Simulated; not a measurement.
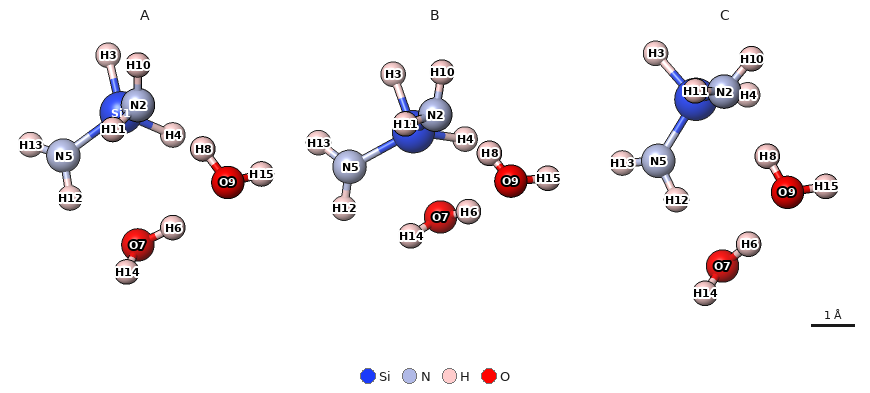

3 geometries from one relaxation of SiN₂H₁₀O₂ (started from a transition state, displaced along its imaginary mode), in shuffled order. A ball-and-stick model, seen at a tilt.

The calculation used RKS PBE0-D4/def2-TZVP. (force threshold 0.005 eV/Å; at most 200 steps)

Order the frames from highest to lowest energy.

Answer. B, A, C. They are steps 0, 8, 28, at +2.069 eV, +0.175 eV relative to the last. H14 moves most after the best rigid fit: 1.36 Å. By element the largest moves are H 1.36 Å, O 1.17 Å, Si 0.79 Å, N 0.56 Å. Among the contacts that change: Si1–O7 2.174 → 4.020 Å, H8–O9 0.839 → 0.985 Å, H6–O7 0.850 → 0.979 Å, Si1–N5 1.735 → 1.694 Å. Bond angles that change, for instance: N2–Si1–H3 98.2° → 114.4°, N2–Si1–N5 120.3° → 108.0°, H3–Si1–N5 96.4° → 106.3°. The energy falls by 2.069 eV in 27 accepted moves (28 points after the start). The largest force component goes from 12 to 0.0044 eV/Å. The line search rejected the trial step at point 15 of the run, counted from 0. The run took 2.1 min on 8 threads of Intel Xeon @ 2.50GHz, with other jobs on the host.
